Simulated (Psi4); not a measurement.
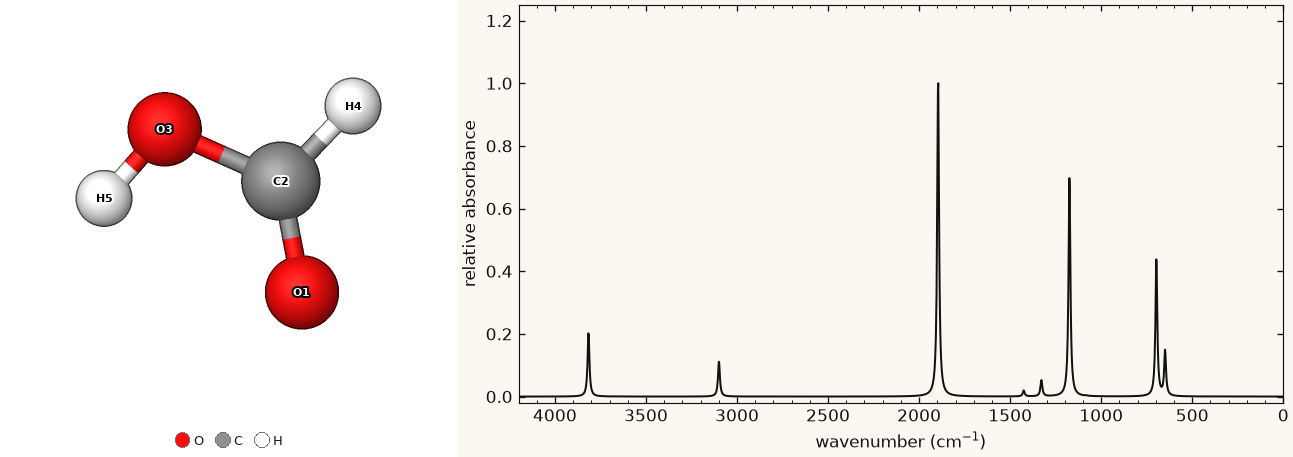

Infrared spectrum of CH₂O₂, SMILES O=CO. Unscaled harmonic wavenumbers and double-harmonic intensities, M06-2X/6-311G(d,p) in Psi4 1.11, at a geometry relaxed at this level, isolated molecule. Lorentzian lines of 12 cm⁻¹ full width. Close modes add up in the curve.

Which lines are the most intense?

Answer. 1895.4 cm⁻¹ (380.1 km/mol), 1174.2 cm⁻¹ (262.4 km/mol) and 696.9 cm⁻¹ (163.3 km/mol).

List the modes.

Answer.
| cm⁻¹ | km/mol |
| --- | --- |
| 649.0 | 53.6 |
| 696.9 | 163.3 |
| 1079.9 | 0.6 |
| 1174.2 | 262.4 |
| 1328.1 | 19.5 |
| 1425.4 | 7.1 |
| 1895.4 | 380.1 |
| 3099.1 | 42.3 |
| 3815.5 | 76.2 |

Time and hardware: the Psi4 run behind this (5 atoms in its input) needed 2.7 min of wall time on one thread of AMD EPYC 7B13 (Zen 3). Command: `psi4 -i job.inp -o job.out -n 1`. The host was shared with other jobs, which can slow a run.
